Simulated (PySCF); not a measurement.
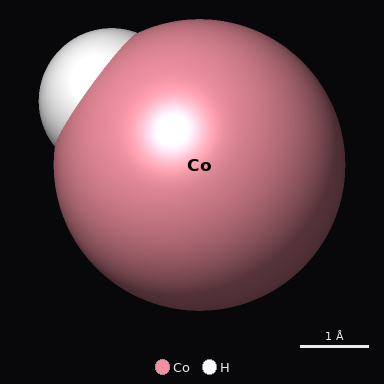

A diatomic species, drawn at its PBE0/def2-TZVPPD (UKS) bond length. The species has charge −1 and is a spin quartet. Singly occupied orbitals: π↑ δ↑ σ↑. Program: PySCF 2.14.0; Co def2-TZVPPD, H def2-TZVPPD; non-relativistic.

Give the equilibrium distance, the harmonic wavenumber and the dissociation energy to ground-configuration atoms with CCSD(T)/def2-TZVPPD (UHF); MP2/def2-TZVPPD (UHF); PBE/def2-TZVPPD (UKS); PBE0/def2-TZVPPD (UKS); r2SCAN0/def2-TZVPPD (UKS).

The species is CoH(-).

```csv
level,r_e (Å),ω_e (cm⁻¹),D_e (eV)
CCSD(T)/def2-TZVPPD (UHF),1.628,1433,2.57
MP2/def2-TZVPPD (UHF),1.709,1253,2.13
PBE/def2-TZVPPD (UKS),1.613,1498,3.63
PBE0/def2-TZVPPD (UKS),1.619,1484,2.93
r2SCAN0/def2-TZVPPD (UKS),1.624,1466,2.66
```

The run warned: large T1 diagnostic.
